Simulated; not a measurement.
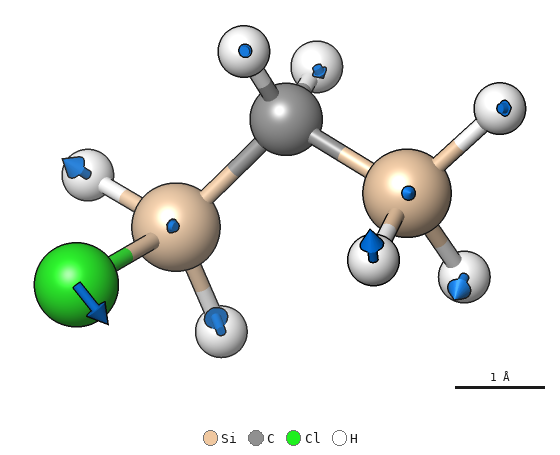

This is a relaxation of CH7ClSi2 (coarse preliminary run). The starting structure is drawn; blue arrows show the displacements, at their true length. The two geometries are superimposed by the best rigid fit.

The picture is a ball-and-stick view, seen from a free direction.

The start comes from a force field.

Level of theory: RKS PBE-D4/def2-SVP.

The input:
```yaml
crystal:
  periodic: [false, false, false]
  atoms:
    - {symbol: Si, position_ang: [-0.676900, 1.325700, 0.268600]}
    - {symbol: C, position_ang: [0.390300, -0.025500, 0.709000]}
    - {symbol: Si, position_ang: [0.304300, -1.314200, -0.577300]}
    - {symbol: Cl, position_ang: [1.428200, -0.801100, -2.233600]}
    - {symbol: H, position_ang: [-0.292900, 1.987400, -1.009900]}
    - {symbol: H, position_ang: [-0.651000, 2.392900, 1.302400]}
    - {symbol: H, position_ang: [-2.108500, 0.856100, 0.167100]}
    - {symbol: H, position_ang: [1.469100, 0.298300, 0.854900]}
    - {symbol: H, position_ang: [0.091800, -0.453900, 1.701200]}
    - {symbol: H, position_ang: [0.906000, -2.585500, -0.124100]}
    - {symbol: H, position_ang: [-1.035100, -1.653300, -1.050100]}
basis:
  gaussian: {orbitals: def2-SVP}
hamiltonian: {xc: pbe, dispersion: d4}
relax: {f_tol: 0.03, max_steps: 200}
```

Launched with:
```bash
dft run in.yaml --threads 4 --pin off --events-out ev --progress --plain --max-ram 10444MiB
```

Question: What happened in the run?

Answer: Cl4 moves most after the best rigid fit: 0.60 Å. Largest moves by element: Cl 0.60 Å, H 0.56 Å, Si 0.16 Å, C 0.07 Å. Near-neighbour distances that change, for instance: Si1–C2 1.777 → 1.900 Å, C2–Si3 1.823 → 1.879 Å, Si3–H11 1.460 → 1.502 Å, C2–H8 1.136 → 1.111 Å. Among the angles between lasting bonds that change: Si1–C2–Si3 109.5° → 115.4°, C2–Si3–H11 115.8° → 110.4°, Cl4–Si3–H10 103.8° → 107.7°. Among other motions, groups turn about C2–Si3 by about 25°. The energy falls by 31.9 kJ/mol in 14 accepted moves (15 points after the start). The largest force component goes from 2.1 to 0.014 eV/Å. The line search rejected the trial step at point 6 of the run, counted from 0. The forces were under the threshold at step 5 (counted from 0), but the run went on from there. The run took 18 s on 4 threads of Arm Neoverse V1 (shared host).
